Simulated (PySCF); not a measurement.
**Ways to converge the SCF of AsH⁻**

Aim: find out which solver settings change the answer for AsH⁻.

The runs use PySCF 2.14.0; each script names its method and basis.

## 1. The system as given

AsH⁻: 2 atoms, charge -1, spin multiplicity 2.

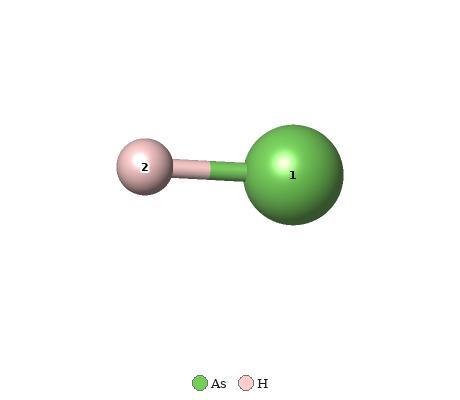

The starting geometry (arsenic green, hydrogen pink); atoms are numbered from 1 in the order of the file.

## 2. Base script

File input.py:

```python
from pyscf import gto, scf
from pyscf.hessian import thermo

mol = gto.M(
    atom='As 0 0 0; H 0 0 1.595',
    basis='6-311g**',
    charge=-1,
    spin=1,
    verbose=4,
)
mf = scf.UHF(mol)
mf.kernel()
hess = mf.Hessian().kernel()
print('wavenumber (cm^-1) =', thermo.harmonic_analysis(mol, hess)['freq_wavenumber'].round(1))
mf.dip_moment()
print('orbital energies (hartree):', [e[max(0, n-3):n+3].round(4) for e, n in zip(mf.mo_energy, mol.nelec)])
```

On the command line:

```bash
> OMP_NUM_THREADS=1 python input.py
```

The log of this run is left out.

Base result: E(SCF) = -2234.707506 Eh, 12 cycles, ⟨S²⟩ = 0.760, wavenumbers 1835 cm⁻¹.

The bond length is a typed value, not an optimised one, so the wavenumber is not that of the minimum. The dipole of an ion depends on the origin.

## 3. Second-order solver on

Edit 1 changes second-order solver: off → on.

input.py, as its differences from that of step 2:

```diff
@@ -11,2 +11,3 @@
 mf = scf.UHF(mol)
+mf = mf.newton()
 mf.kernel()
```

On the command line:

```bash
> OMP_NUM_THREADS=1 python input.py
```

Output:

```text
PySCF version 2.14.0

[INPUT] verbose = 4
[INPUT] num. atoms = 2
[INPUT] num. electrons = 35
[INPUT] charge = -1
[INPUT] spin (= nelec alpha-beta = 2S) = 1
[INPUT] symmetry False subgroup None
[INPUT] Mole.unit = angstrom
[INPUT] Symbol           X                Y                Z      unit          X                Y                Z       unit  Magmom
[INPUT]  1 As     0.000000000000   0.000000000000   0.000000000000 AA    0.000000000000   0.000000000000   0.000000000000 Bohr   0.0
[INPUT]  2 H      0.000000000000   0.000000000000   1.595000000000 AA    0.000000000000   0.000000000000   3.014113168681 Bohr   0.0

nuclear repulsion = 10.9484940190345
number of shells = 22
number of NR pGTOs = 92
number of NR cGTOs = 50
basis = 6-311g**
ecp = {}

******** <class 'pyscf.soscf.newton_ah.SecondOrderUHF'> ********
method = SecondOrderUHF
initial guess = minao
damping factor = 0
level_shift factor = 0
DIIS = <class 'pyscf.scf.diis.CDIIS'>
diis_start_cycle = 1
diis_space = 8
diis_damp = 0
SCF conv_tol = 1e-09
SCF conv_tol_grad = None
SCF max_cycles = 50
direct_scf = True
direct_scf_tol = 1e-13
number electrons alpha = 18  beta = 17
******** <class 'pyscf.scf.uhf.UHF'> Newton solver flags ********
SCF tol = 1e-09
conv_tol_grad = None
max. SCF cycles = 50
direct_scf = True
direct_scf_tol = 1e-13
max_cycle_inner = 12
max_stepsize = 0.05
ah_start_tol = 1e+09
ah_level_shift = 0
ah_conv_tol = 1e-12
ah_lindep = 1e-14
ah_start_cycle = 1
ah_max_cycle = 40
ah_grad_trust_region = 2.5
kf_interval = 4
kf_trust_region = 5
canonicalization = True
Set conv_tol_grad to 3.16228e-05
[... the frontier-level lines of each cycle are left out ...]

Initial guess E= -2234.68353644916  |g|= 0.609211
macro= 0  E= -2234.70750604573  delta_E= -0.0239696  |g|= 1.5064e-05  5 KF 18 JK
macro= 1  E= -2234.70750604573  delta_E= 4.54747e-13  |g|= 6.20467e-06  1 KF 2 JK
Canonicalize SCF orbitals
macro X = 2  E=-2234.70750604573  |g|= 6.20467e-06  total 7 KF 23 JK
converged SCF energy = -2234.70750604573  <S^2> = 0.75958228  2S+1 = 2.0095594
wavenumber (cm^-1) = [1835.2]

WARN: System has nonzero charge -1; the dipole moment is origin-dependent.
Location of origin: [0. 0. 0.]

Dipole moment(X, Y, Z, Debye): -0.00000, -0.00000, -0.47657
orbital energies (hartree): [array([-0.1835, -0.0879, -0.0369,  0.3431,  0.5181,  0.5751]), array([-0.4422, -0.1691, -0.0181,  0.2682,  0.3529,  0.5261])]
```

Run time: 6.4 s. Hardware: 1 thread of Arm Neoverse V2, shared host.

Result: E(SCF) = -2234.707506 Eh (no change), 2 macro-iterations, ⟨S²⟩ = 0.760, wavenumbers 1835 cm⁻¹.

## 4. Convergence threshold 1e-11 hartree

Edit 2 changes convergence threshold: default → 1e-11 hartree.

input.py, as its differences from that of step 2:

```diff
@@ -11,2 +11,3 @@
 mf = scf.UHF(mol)
+mf.conv_tol = 1e-11
 mf.kernel()
```

On the command line:

```bash
> OMP_NUM_THREADS=1 python input.py
```

Output:

```text
[... 20 set-up lines left out, the same as in an earlier log ...]
******** <class 'pyscf.scf.uhf.UHF'> ********
method = UHF
[... 7 set-up lines left out, the same as in an earlier log ...]
SCF conv_tol = 1e-11
[... 5 set-up lines left out, the same as in an earlier log ...]
Set gradient conv threshold to 3.16228e-06
init E= -2231.98203996618
[... the frontier-level lines of each cycle are left out ...]

cycle= 1 E= -2234.68353644916  delta_E= -2.7  |g|= 0.609  |ddm|= 0.881
cycle= 2 E= -2234.70528147071  delta_E= -0.0217  |g|= 0.135  |ddm|= 0.369
cycle= 3 E= -2234.70708432028  delta_E= -0.0018  |g|= 0.0442  |ddm|= 0.0587
cycle= 4 E= -2234.70742520463  delta_E= -0.000341  |g|= 0.00907  |ddm|= 0.0212
cycle= 5 E= -2234.70749344453  delta_E= -6.82e-05  |g|= 0.00262  |ddm|= 0.0159
cycle= 6 E= -2234.70750462298  delta_E= -1.12e-05  |g|= 0.000769  |ddm|= 0.00719
cycle= 7 E= -2234.70750586806  delta_E= -1.25e-06  |g|= 0.000246  |ddm|= 0.00251
cycle= 8 E= -2234.70750600858  delta_E= -1.41e-07  |g|= 9.27e-05  |ddm|= 0.000832
cycle= 9 E= -2234.7075060362  delta_E= -2.76e-08  |g|= 4.05e-05  |ddm|= 0.000412
cycle= 10 E= -2234.7075060428  delta_E= -6.6e-09  |g|= 2.23e-05  |ddm|= 0.0002
cycle= 11 E= -2234.70750604518  delta_E= -2.38e-09  |g|= 1.04e-05  |ddm|= 0.000134
cycle= 12 E= -2234.70750604571  delta_E= -5.32e-10  |g|= 2.5e-06  |ddm|= 8.32e-05
cycle= 13 E= -2234.70750604573  delta_E= -1.91e-11  |g|= 9.53e-07  |ddm|= 1.35e-05
cycle= 14 E= -2234.70750604574  delta_E= -1.82e-12  |g|= 2.21e-07  |ddm|= 5.5e-06
Extra cycle  E= -2234.70750604574  delta_E= -1.82e-12  |g|= 1.13e-07  |ddm|= 5.72e-07
converged SCF energy = -2234.70750604574  <S^2> = 0.75958229  2S+1 = 2.0095594
wavenumber (cm^-1) = [1835.2]

WARN: System has nonzero charge -1; the dipole moment is origin-dependent.
Location of origin: [0. 0. 0.]

Dipole moment(X, Y, Z, Debye): -0.00000, -0.00000, -0.47659
orbital energies (hartree): [array([-0.1835, -0.0879, -0.0369,  0.3431,  0.5181,  0.5751]), array([-0.4422, -0.1691, -0.0181,  0.2682,  0.3529,  0.5261])]
```

Run time: 6.4 s. Hardware: 1 thread of Arm Neoverse V2, shared host.

This run: E(SCF) = -2234.707506 Eh (no change), 14 cycles, ⟨S²⟩ = 0.760, wavenumbers 1835 cm⁻¹.

## 5. Level shift -0.2 hartree

Edit 3 changes level shift: none → -0.2 hartree.

input.py, as its differences from that of step 2:

```diff
@@ -11,2 +11,3 @@
 mf = scf.UHF(mol)
+mf.level_shift = -0.2
 mf.kernel()
```

On the command line:

```bash
> OMP_NUM_THREADS=1 python input.py
```

Output:

```text
[... 24 set-up lines left out, the same as in an earlier log ...]
level_shift factor = -0.2
[... 10 set-up lines left out, the same as in an earlier log ...]
Set gradient conv threshold to 3.16228e-05
init E= -2231.98203996618
[... the frontier-level lines of each cycle are left out ...]

cycle= 1 E= -2234.68571972678  delta_E= -2.7  |g|= 0.624  |ddm|= 0.91
cycle= 2 E= -2234.703910863  delta_E= -0.0182  |g|= 0.16  |ddm|= 0.415
cycle= 3 E= -2234.70698312872  delta_E= -0.00307  |g|= 0.0462  |ddm|= 0.161
cycle= 4 E= -2234.70742323594  delta_E= -0.00044  |g|= 0.0078  |ddm|= 0.0694
cycle= 5 E= -2234.70747912448  delta_E= -5.59e-05  |g|= 0.00573  |ddm|= 0.0345
cycle= 6 E= -2234.70750048159  delta_E= -2.14e-05  |g|= 0.00212  |ddm|= 0.0197
cycle= 7 E= -2234.70750507287  delta_E= -4.59e-06  |g|= 0.000845  |ddm|= 0.0107
cycle= 8 E= -2234.7075058255  delta_E= -7.53e-07  |g|= 0.000373  |ddm|= 0.00458
cycle= 9 E= -2234.70750598456  delta_E= -1.59e-07  |g|= 0.000185  |ddm|= 0.00229
cycle= 10 E= -2234.70750602822  delta_E= -4.37e-08  |g|= 9.55e-05  |ddm|= 0.00134
cycle= 11 E= -2234.70750604157  delta_E= -1.33e-08  |g|= 4.93e-05  |ddm|= 0.000749
cycle= 12 E= -2234.70750604451  delta_E= -2.94e-09  |g|= 2.61e-05  |ddm|= 0.00042
cycle= 13 E= -2234.70750604536  delta_E= -8.5e-10  |g|= 1.42e-05  |ddm|= 0.000241
Extra cycle  E= -2234.7075060457  delta_E= -3.35e-10  |g|= 6.22e-06  |ddm|= 6.64e-05
converged SCF energy = -2234.7075060457  <S^2> = 0.7595824  2S+1 = 2.0095596
wavenumber (cm^-1) = [1835.2]

WARN: System has nonzero charge -1; the dipole moment is origin-dependent.
Location of origin: [0. 0. 0.]

Dipole moment(X, Y, Z, Debye): -0.00000,  0.00000, -0.47655
orbital energies (hartree): [array([-0.1835, -0.0879, -0.0369,  0.3431,  0.5181,  0.5751]), array([-0.4422, -0.1691, -0.0181,  0.2682,  0.3529,  0.5261])]
```

It took 6.3 s on 1 thread of Arm Neoverse V2, shared host.

This run: E(SCF) = -2234.707506 Eh (no change), 13 cycles, ⟨S²⟩ = 0.760, wavenumbers 1835 cm⁻¹.

## 6. Comparison

| run | E(SCF) (hartree) | from base (eV) | cycles | gap, α spin (eV) | after the SCF |
| --- | --- | --- | --- | --- | --- |
| base | -2234.707506 | 0 | 12 | 10.34 | highest mode 1835 cm⁻¹ |
| second-order solver on | -2234.707506 | 0.0000 | 2 macro | 10.34 | highest mode 1835 cm⁻¹ |
| convergence threshold 1e-11 hartree | -2234.707506 | 0.0000 | 14 | 10.34 | highest mode 1835 cm⁻¹ |
| level shift -0.2 hartree | -2234.707506 | 0.0000 | 13 | 10.34 | highest mode 1835 cm⁻¹ |

Wall time on 1 thread of Arm Neoverse V2, shared host, start-up included: base 6.4 s; second-order solver on 6.4 s; convergence threshold 1e-11 hartree 6.4 s; level shift -0.2 hartree 6.3 s.

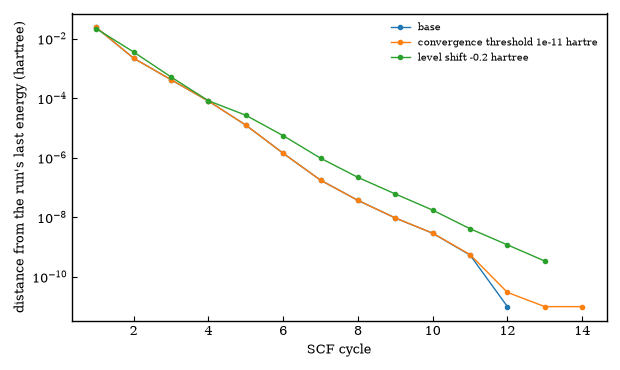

How each run approaches its own final energy.

No change of the SCF energy comes from second-order solver on or convergence threshold 1e-11 hartree or level shift -0.2 hartree.
